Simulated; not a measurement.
Consider CH4OSi···H2S.

Input file:

```
crystal:
  periodic: [false, false, false]
  atoms:
    - {symbol: Si, position_ang: [-0.611727, 0.878072, -0.068908]}
    - {symbol: S, position_ang: [2.439339, 0.345772, 0.507461]}
    - {symbol: O, position_ang: [-2.163969, 0.365636, -0.409590]}
    - {symbol: C, position_ang: [-1.260054, -0.789102, -0.299271]}
    - {symbol: H, position_ang: [2.508725, -0.514819, -0.519555]}
    - {symbol: H, position_ang: [-0.441960, 1.482964, 1.268487]}
    - {symbol: H, position_ang: [0.042453, 1.630194, -1.159639]}
    - {symbol: H, position_ang: [2.130823, -0.628921, 1.376361]}
    - {symbol: H, position_ang: [-1.499174, -1.438695, 0.541834]}
    - {symbol: H, position_ang: [-1.144355, -1.330900, -1.237181]}
basis:
  gaussian: {orbitals: def2-TZVPP}
hamiltonian: {xc: pbe0, dispersion: d4}
output: {orbitals: {seedname: orbitals}}
```

Command:

```sh
dft run in.yaml --threads 4 --pin off --events-out ev --progress --plain --max-ram 9574MiB
```

The product side of a reaction path; geometry: PBE0-D4/def2-TZVP.

These are results of RKS PBE0-D4/def2-TZVPP, not measurements.

> What will maps of the electron density and electron localisation function show?

Si1···S2 (3.15 Å): the density falls to about 0.11 e/Å³ on the way; the ELF peaks at about 0.95 in the valence shell of S, 0.9 Å from its nucleus, and is about 0.25 at the midpoint.
C–O (1.47 Å): ρ is about 1.8 e/Å³ halfway, with its minimum of 1.6 e/Å³ about 0.6 Å from C; the ELF peaks at about 0.80 between the atoms (a polar covalent bond).
Si–O (1.67 Å): ρ is about 1.1 e/Å³ halfway; the ELF peaks at about 0.85 between the atoms, as expected for a shared but strongly polarised pair.
C–Si (1.80 Å): the density is about 0.93 e/Å³ at the midpoint; the ELF peaks at about 0.85 between the atoms; localised, covalent bonding.

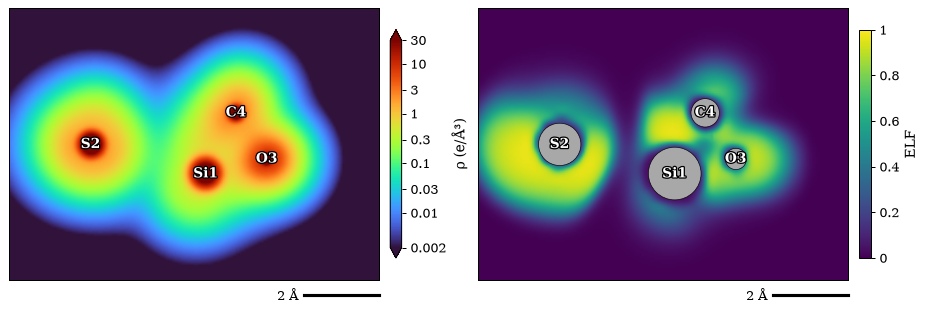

Computed electron density and electron localisation function on the plane of atoms Si1, C4 and O3, in this order. Grey discs cover the atomic cores in the ELF map. 

Time and hardware: the PBE0-D4/def2-TZVPP run behind this (10 atoms in its input) took 1.9 s of wall time on 4 threads of Arm Neoverse V2. The host was shared with other jobs. The program was a development build.
